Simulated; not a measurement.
# Amorphous Ga2O3: valence band and core levels, part 5 of 7

Wanted: XPS lines and valence band of amorphous Ga2O3, from a random start taken through short hot and cool dynamics.

DFT, PBE, plane-wave PAW, default files, scalar-relativistic.

So far. Step 5 (Dynamics at 300 K): Beyond half the shortest lattice vector, 3.9 Å, g(r) counts periodic images.

## 6. Relaxing the atoms

The quenched cell is relaxed to a local minimum.

input.yaml reads:

```yaml
crystal:
  lattice:
    - [7.7740536044, 0.0, 0.0]
    - [0.0, 7.7740536044, 0.0]
    - [0.0, 0.0, 7.7740536044]
  atoms:
    - { symbol: Ga, position: [0.548771363, 0.931551651, 0.7369906556] }
    - { symbol: Ga, position: [0.266117302, 0.2563461492, 0.8262919759] }
    - { symbol: Ga, position: [-0.0629018802, 0.6879374768, 0.9493049736] }
    - { symbol: Ga, position: [0.5624084247, 0.2384592738, 0.1227508835] }
    - { symbol: Ga, position: [0.2557983145, 0.5463648985, 0.4910587347] }
    - { symbol: Ga, position: [0.6616874708, 0.8896261779, 0.1974497288] }
    - { symbol: Ga, position: [0.3848542576, 0.5926672551, 0.100065038] }
    - { symbol: Ga, position: [0.7193809341, 0.5449917643, 0.3669631959] }
    - { symbol: Ga, position: [0.5477822316, 0.2948158099, 0.5651108621] }
    - { symbol: Ga, position: [0.8291268539, 0.2403197917, 0.8818238217] }
    - { symbol: Ga, position: [-0.0009293643, 0.8993856602, 0.6388858496] }
    - { symbol: Ga, position: [0.5963218327, 0.5977681442, 0.7807572456] }
    - { symbol: Ga, position: [0.9622380215, 0.2642296443, 0.5331210935] }
    - { symbol: Ga, position: [0.0746502372, -0.1487142083, 0.2972810744] }
    - { symbol: Ga, position: [1.0674020989, 0.3548868647, 0.1615168741] }
    - { symbol: Ga, position: [0.2622771289, 0.9449616057, -0.01946632] }
    - { symbol: O, position: [0.1566933771, 0.3776009658, 0.6453842521] }
    - { symbol: O, position: [0.2484251937, 0.783423602, 0.1628073028] }
    - { symbol: O, position: [0.5664332289, 0.3385838788, 0.334223248] }
    - { symbol: O, position: [0.7699512093, 0.440789329, 0.5924464979] }
    - { symbol: O, position: [0.7623786425, 0.7897979955, 0.7968768723] }
    - { symbol: O, position: [0.6754193873, 0.8324238528, 0.4383862087] }
    - { symbol: O, position: [0.9263636298, 0.4429844974, -0.0389725635] }
    - { symbol: O, position: [0.7780253446, 0.1318350498, 0.089775085] }
    - { symbol: O, position: [0.6109333888, 0.6484523996, 0.1646818549] }
    - { symbol: O, position: [0.6137802204, 0.1681429999, 0.766823355] }
    - { symbol: O, position: [0.4376642919, 0.7440788874, -0.1084483402] }
    - { symbol: O, position: [0.9477731632, 0.120410518, 0.7226383554] }
    - { symbol: O, position: [0.2566173039, 0.4685091566, 0.2622131002] }
    - { symbol: O, position: [0.4498294514, 0.4067343583, -0.0545513608] }
    - { symbol: O, position: [0.0462070841, 1.0440164232, 0.4433211833] }
    - { symbol: O, position: [0.3250662276, 0.0398407398, 0.7459630571] }
    - { symbol: O, position: [0.0985239665, 0.8129222848, 0.8473228192] }
    - { symbol: O, position: [0.4890794068, 0.8725115305, 0.4860633424] }
    - { symbol: O, position: [0.4661738129, 0.5273960824, 0.5917466191] }
    - { symbol: O, position: [0.153391802, 0.1674561031, 0.0244256728] }
    - { symbol: O, position: [0.8941162946, 0.8029808997, 0.1567198792] }
    - { symbol: O, position: [0.056334758, 0.7065066919, 0.4959450362] }
    - { symbol: O, position: [0.9087993306, 0.3671678834, 0.3217879015] }
    - { symbol: O, position: [0.4595756776, 0.0209431077, 0.1402148345] }
kpoints:
  mp_grid: { grid: [2, 2, 2] }
scf:
  occupations: { method: fermi_dirac, width: 0.03 }
  n_extra_bands: 28
hamiltonian:
  xc: pbe
  pseudopotentials: { kind: paw }
output:
  forces: true
relax:
  f_tol: 0.05
  max_steps: 60
```

Run with:

```
$ dft run input.yaml --threads 8 --pin off --max-ram 40960MiB --backend cuda --events-out ev --progress --plain --runs-dir out
```

Numbers of over 12 decimals in the logs are rounded to 6 here.

The program printed:

```text
[...]
Crystal: 40 atoms, lattice volume = 469.832 Å³
Basis set: ecut = 420 eV, 9093 PW (Γ), exchange–correlation on 108×108×108 points (8 copies of the dense FFT grid, shifted against one another)
Bands: 204, of which v1, the nominal top of the filled ones, is band 176 counted from 1 (175 counted from 0)
Symmetry: 1 space group operations
[...]
k-points: 8
[...]
SCF iter   1: F=—  HF=-74143.682965 eV  |F-HF|=—  |Δ(HF+E_count)|=         —  Δρ=5.31e-3  dr2=2.46e-1  ethr=1.77e-3  ⟨swp⟩=6.0  Hψ=5478  notcnv=0  defer=94
[...]
SCF iter   2: F=—  HF=-74143.665509 eV  |F-HF|=—  |Δ(HF+E_count)|=   1.75e-2  Δρ=4.94e-3  dr2=1.27e-1  ethr=6.98e-5  ⟨swp⟩=3.0  Hψ=3395  notcnv=0  defer=154
[...]
SCF iter   7: F=-74143.638604 eV  HF=-74143.638611 eV  |F-HF|=6.64e-6  |Δ(HF+E_count)|=   1.47e-5  Δρ=6.22e-5  dr2=1.44e-5  ethr=1.78e-8  ⟨swp⟩=2.0  Hψ=5927  notcnv=0
SCF 1 converged in 7 iterations: F = -74143.638604 eV  dr2 = 1.44e-5
[...]
relax step   1: F+E_penalty+E_count = -74143.63860389 eV  Δ(F+E_penalty+E_count) = +0.000e0 eV  max|allowed force component| = 1.831e0 eV/Å  Δτ_max = 0.0000 Å  (7 SCF iters, dr2 threshold 6.25e-5 eV, accepted)
[...]
SCF 2 converged in 7 iterations: F = -74144.865880 eV  dr2 = 4.81e-5
relax step   2: F+E_penalty+E_count = -74144.86587967 eV  Δ(F+E_penalty+E_count) = -1.227e0 eV  max|allowed force component| = 1.234e0 eV/Å  Δτ_max = 0.1957 Å  (7 SCF iters, dr2 threshold 1.00e-4 eV, accepted)
[...]
SCF 3 converged in 7 iterations: F = -74145.573650 eV  dr2 = 2.88e-5
[...]
relax step   3: F+E_penalty+E_count = -74145.57364966 eV  Δ(F+E_penalty+E_count) = -7.078e-1 eV  max|allowed force component| = 4.052e-1 eV/Å  Δτ_max = 0.2000 Å  (7 SCF iters, dr2 threshold 9.51e-5 eV, accepted)
[... from here on, the SCF cycles and remarks between the steps are left out ...]
relax step   4: F+E_penalty+E_count = -74145.76780328 eV  Δ(F+E_penalty+E_count) = -1.942e-1 eV  max|allowed force component| = 3.661e-1 eV/Å  Δτ_max = 0.2000 Å  (8 SCF iters, dr2 threshold 1.77e-5 eV, accepted)
relax step   5: F+E_penalty+E_count = -74145.99259329 eV  Δ(F+E_penalty+E_count) = -2.248e-1 eV  max|allowed force component| = 4.884e-1 eV/Å  Δτ_max = 0.2000 Å  (9 SCF iters, dr2 threshold 1.45e-5 eV, accepted)
relax step   7: F+E_penalty+E_count = -74146.86734745 eV  Δ(F+E_penalty+E_count) = -4.872e-1 eV  max|allowed force component| = 5.838e-1 eV/Å  Δτ_max = 0.1930 Å  (7 SCF iters, dr2 threshold 1.00e-4 eV, accepted)
relax step   9: F+E_penalty+E_count = -74147.86343328 eV  Δ(F+E_penalty+E_count) = -5.131e-1 eV  max|allowed force component| = 8.738e-1 eV/Å  Δτ_max = 0.2000 Å  (7 SCF iters, dr2 threshold 1.00e-4 eV, accepted)
relax step  11: F+E_penalty+E_count = -74148.36106263 eV  Δ(F+E_penalty+E_count) = -1.162e-1 eV  max|allowed force component| = 6.088e-1 eV/Å  Δτ_max = 0.1164 Å  (6 SCF iters, dr2 threshold 1.00e-4 eV, accepted)
relax step  13: F+E_penalty+E_count = -74148.75944576 eV  Δ(F+E_penalty+E_count) = -1.299e-1 eV  max|allowed force component| = 4.019e-1 eV/Å  Δτ_max = 0.2000 Å  (7 SCF iters, dr2 threshold 7.07e-5 eV, accepted)
relax step  15: F+E_penalty+E_count = -74148.91043784 eV  Δ(F+E_penalty+E_count) = -7.736e-2 eV  max|allowed force component| = 3.099e-1 eV/Å  Δτ_max = 0.2000 Å  (7 SCF iters, dr2 threshold 6.70e-5 eV, accepted)
relax step  17: F+E_penalty+E_count = -74148.94931458 eV  Δ(F+E_penalty+E_count) = +9.322e-2 eV  max|allowed force component| = 1.502e0 eV/Å  Δτ_max = 0.1973 Å  (7 SCF iters, dr2 threshold 1.00e-4 eV, rejected (line search))
relax step  19: F+E_penalty+E_count = -74149.16516304 eV  Δ(F+E_penalty+E_count) = -1.423e-2 eV  max|allowed force component| = 1.701e-1 eV/Å  Δτ_max = 0.0599 Å  (7 SCF iters, dr2 threshold 7.71e-6 eV, accepted)
relax step  21: F+E_penalty+E_count = -74149.18075417 eV  Δ(F+E_penalty+E_count) = -1.559e-2 eV  max|allowed force component| = 9.409e-2 eV/Å  Δτ_max = 0.0569 Å  (10 SCF iters, accepted)
[...]
relax step  23: F+E_penalty+E_count = -74149.18399002 eV  Δ(F+E_penalty+E_count) = -3.236e-3 eV  max|allowed force component| = 4.826e-2 eV/Å  Δτ_max = 0.0365 Å  (8 SCF iters, accepted)
[...]
atom  17  O      0.00665123     0.01026299    -0.00948506
  atom  18  O     -0.01524979    -0.00676636     0.01347888
  atom  19  O     -0.00278223     0.00499096    -0.00160111
  atom  20  O     -0.00633242    -0.00663926    -0.00621670
  atom  21  O     -0.02096743     0.00603593    -0.01482229
  atom  22  O     -0.02315647     0.01311442     0.04825934
  atom  23  O      0.00083675    -0.01023946     0.00427502
  atom  24  O     -0.00947506    -0.00886334    -0.02036791
  atom  25  O     -0.00342118    -0.02436733     0.00310491
  atom  26  O     -0.00383817    -0.00169216     0.00119741
  atom  27  O      0.00986334     0.01191369    -0.01111305
  atom  28  O     -0.00950681    -0.00147110     0.01596653
  atom  29  O     -0.00019309     0.00018887     0.00476686
  atom  30  O     -0.00558005    -0.01004349     0.00119332
  atom  31  O      0.00023503    -0.00976457     0.00205399
  atom  32  O      0.00268031     0.00360489    -0.00523632
  atom  33  O     -0.00208402     0.01362833    -0.01277899
  atom  34  O      0.03489135    -0.00473263    -0.00320827
  atom  35  O     -0.00425591     0.00442647     0.00245575
  atom  36  O      0.00179151     0.00091149     0.00252102
  atom  37  O      0.01562605     0.00477145     0.00401468
  atom  38  O      0.00660784    -0.01456430    -0.00213002
  atom  39  O     -0.00324663     0.00479153    -0.00680113
  atom  40  O      0.00140009     0.03152541    -0.00790309
  max |Σ_I F_I| component: 8.04e-5 eV/Å
--- Relaxed structure (23 steps of the walk, 20 accepted, 0 SCFs on fresh bases) ---
  F+E_penalty+E_count = -74149.18399002 eV   max|allowed force component| = 4.826e-2 eV/Å
  atoms:
    - { symbol: Ga, position: [0.561430, 0.811532, 0.725771] }
    - { symbol: Ga, position: [0.214590, 0.298029, 0.842341] }
    - { symbol: Ga, position: [-0.074563, 0.690021, 0.933062] }
    - { symbol: Ga, position: [0.550058, 0.238414, 0.126343] }
    - { symbol: Ga, position: [0.270228, 0.579504, 0.478791] }
    - { symbol: Ga, position: [0.633525, 0.851448, 0.194434] }
    - { symbol: Ga, position: [0.330888, 0.598875, 0.078498] }
    - { symbol: Ga, position: [0.655795, 0.496075, 0.374123] }
    - { symbol: Ga, position: [0.514694, 0.166384, 0.601624] }
    - { symbol: Ga, position: [0.815343, 0.173708, 0.849315] }
    - { symbol: Ga, position: [0.115156, 0.963699, 0.639420] }
    - { symbol: Ga, position: [0.573967, 0.450618, 0.751895] }
    - { symbol: Ga, position: [0.979583, 0.309834, 0.537586] }
    - { symbol: Ga, position: [0.048396, -0.114223, 0.291500] }
    - { symbol: Ga, position: [1.029948, 0.352049, 0.164159] }
    - { symbol: Ga, position: [0.272471, 0.950792, -0.029258] }
    - { symbol: O, position: [0.180274, 0.420118, 0.628063] }
    - { symbol: O, position: [0.234748, 0.814438, 0.165367] }
    - { symbol: O, position: [0.552665, 0.281147, 0.358398] }
    - { symbol: O, position: [0.779764, 0.352302, 0.668501] }
    - { symbol: O, position: [0.715655, 0.649193, 0.827681] }
    - { symbol: O, position: [0.670938, 0.907733, 0.423282] }
    - { symbol: O, position: [1.075935, 0.503586, -0.026551] }
    - { symbol: O, position: [0.790872, 0.263340, 0.064290] }
    - { symbol: O, position: [0.558788, 0.625406, 0.193742] }
    - { symbol: O, position: [0.674807, 0.019596, 0.750690] }
    - { symbol: O, position: [0.381463, 0.740124, -0.128122] }
    - { symbol: O, position: [1.021214, 0.170730, 0.742180] }
    - { symbol: O, position: [0.237726, 0.469452, 0.269253] }
    - { symbol: O, position: [0.430796, 0.388222, -0.038793] }
    - { symbol: O, position: [0.043343, 1.089143, 0.423538] }
    - { symbol: O, position: [0.317223, 0.067976, 0.747035] }
    - { symbol: O, position: [0.052977, 0.866243, 0.850087] }
    - { symbol: O, position: [0.496151, 0.933421, 0.499849] }
    - { symbol: O, position: [0.509884, 0.598652, 0.554087] }
    - { symbol: O, position: [0.164457, 0.175258, 0.056466] }
    - { symbol: O, position: [0.868718, 0.812014, 0.147566] }
    - { symbol: O, position: [0.120715, 0.768240, 0.495479] }
    - { symbol: O, position: [0.895059, 0.445807, 0.351488] }
    - { symbol: O, position: [0.506860, 0.012210, 0.074516] }
```

The job ended after 11 s (1 × NVIDIA GB200 with 8 threads of Arm Neoverse V2, shared host; peak memory 1.2 GiB).

Relaxation path:

| step | energy less that of the first step (eV) | largest force component (eV/Å) |
| --- | --- | --- |
| 1 | 0.0000 | 1.8314 |
| 3 | -1.9350 | 0.4052 |
| 5 | -2.3540 | 0.4884 |
| 7 | -3.2287 | 0.5838 |
| 9 | -4.2248 | 0.8738 |
| 11 | -4.7225 | 0.6088 |
| 13 | -5.1208 | 0.4019 |
| 15 | -5.2718 | 0.3099 |
| 17 | -5.3107 | 1.5024 |
| 19 | -5.5266 | 0.1701 |
| 21 | -5.5421 | 0.0941 |
| 23 | -5.5454 | 0.0483 |

Relaxation step 17 was tried and not accepted.

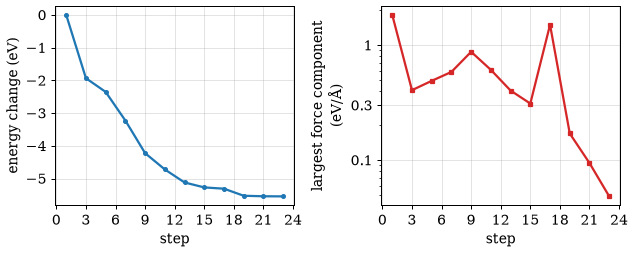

Energy and largest force along the relaxation.

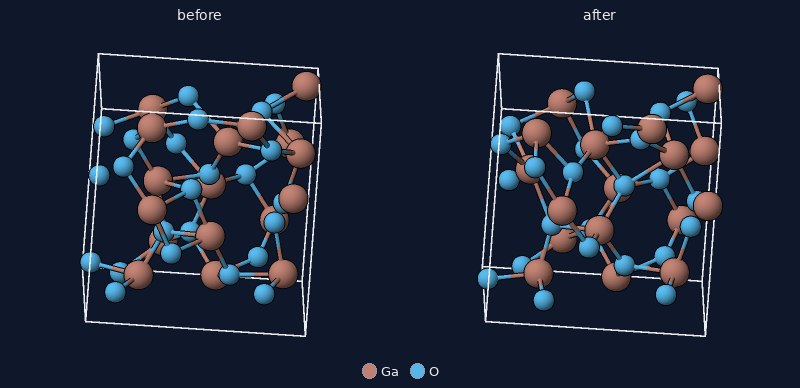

The structure before and after the relaxation, drawn at the same scale. Bonds to atoms that aren't drawn are left out.

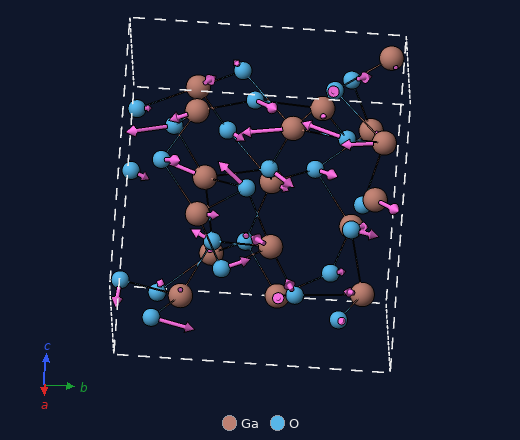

Displacements in the relaxation, scaled; the longest in the cell stands for 1.26 Å. Bonds to atoms that aren't drawn are left out. Some periodic images of atoms are drawn too.

The atoms that moved most (Å):

| atom | dx | dy | dz | length |
| --- | --- | --- | --- | --- |
| O23 | 1.163 | 0.471 | 0.097 | 1.258 |
| O26 | 0.474 | -1.155 | -0.125 | 1.255 |
| Ga12 | -0.174 | -1.144 | -0.224 | 1.179 |
| O21 | -0.363 | -1.093 | 0.239 | 1.176 |
| Ga9 | -0.257 | -0.998 | 0.284 | 1.069 |
| O24 | 0.100 | 1.022 | -0.198 | 1.046 |
| Ga11 | 0.902 | 0.500 | 0.004 | 1.032 |
| Ga1 | 0.098 | -0.933 | -0.087 | 0.942 |

The relaxed structure:

```cif
data_structure
_symmetry_space_group_name_H-M 'P 1'
_symmetry_Int_Tables_number 1
_cell_length_a 7.7741
_cell_length_b 7.7741
_cell_length_c 7.7741
_cell_angle_alpha 90.000
_cell_angle_beta 90.000
_cell_angle_gamma 90.000
_cell_volume 469.83
loop_
_atom_site_label
_atom_site_type_symbol
_atom_site_fract_x
_atom_site_fract_y
_atom_site_fract_z
_atom_site_occupancy
Ga1 Ga 0.56143 0.81153 0.72577 1
Ga2 Ga 0.21459 0.29803 0.84234 1
Ga3 Ga 0.92544 0.69002 0.93306 1
Ga4 Ga 0.55006 0.23841 0.12634 1
Ga5 Ga 0.27023 0.57950 0.47879 1
Ga6 Ga 0.63352 0.85145 0.19443 1
Ga7 Ga 0.33089 0.59888 0.07850 1
Ga8 Ga 0.65579 0.49607 0.37412 1
Ga9 Ga 0.51469 0.16638 0.60162 1
Ga10 Ga 0.81534 0.17371 0.84931 1
Ga11 Ga 0.11516 0.96370 0.63942 1
Ga12 Ga 0.57397 0.45062 0.75189 1
Ga13 Ga 0.97958 0.30983 0.53759 1
Ga14 Ga 0.04840 0.88578 0.29150 1
Ga15 Ga 0.02995 0.35205 0.16416 1
Ga16 Ga 0.27247 0.95079 0.97074 1
O17 O 0.18027 0.42012 0.62806 1
O18 O 0.23475 0.81444 0.16537 1
O19 O 0.55267 0.28115 0.35840 1
O20 O 0.77976 0.35230 0.66850 1
O21 O 0.71566 0.64919 0.82768 1
O22 O 0.67094 0.90773 0.42328 1
O23 O 0.07594 0.50359 0.97345 1
O24 O 0.79087 0.26334 0.06429 1
O25 O 0.55879 0.62541 0.19374 1
O26 O 0.67481 0.01960 0.75069 1
O27 O 0.38146 0.74012 0.87188 1
O28 O 0.02121 0.17073 0.74218 1
O29 O 0.23773 0.46945 0.26925 1
O30 O 0.43080 0.38822 0.96121 1
O31 O 0.04334 0.08914 0.42354 1
O32 O 0.31722 0.06798 0.74704 1
O33 O 0.05298 0.86624 0.85009 1
O34 O 0.49615 0.93342 0.49985 1
O35 O 0.50988 0.59865 0.55409 1
O36 O 0.16446 0.17526 0.05647 1
O37 O 0.86872 0.81201 0.14757 1
O38 O 0.12071 0.76824 0.49548 1
O39 O 0.89506 0.44581 0.35149 1
O40 O 0.50686 0.01221 0.07452 1
```

This step gave:

```yaml
free_energy: -74149.1840 eV
fermi_energy: 9.113 eV
gap_by_band_count: 0.7653 eV
```

The relaxation ends 139 meV an atom lower, with a largest force component of 0.048 eV/Å.

[end of part 5 of 7]

[Logs are printed without paths, hosts, clocks, repeated set-up lines and the standing remarks that a program may print on its own settings, such as how far it seeks lower states.]

[Hosts, paths, dates, database ids (printed as entryN), source tags and the programs' standing remarks are cut or masked in the printed files.]

[Maps of the electrostatic potential energy from the program leave out the sawtooth potential of an applied field or a dipole correction, so their vacuum need not be flat; work functions include it.]
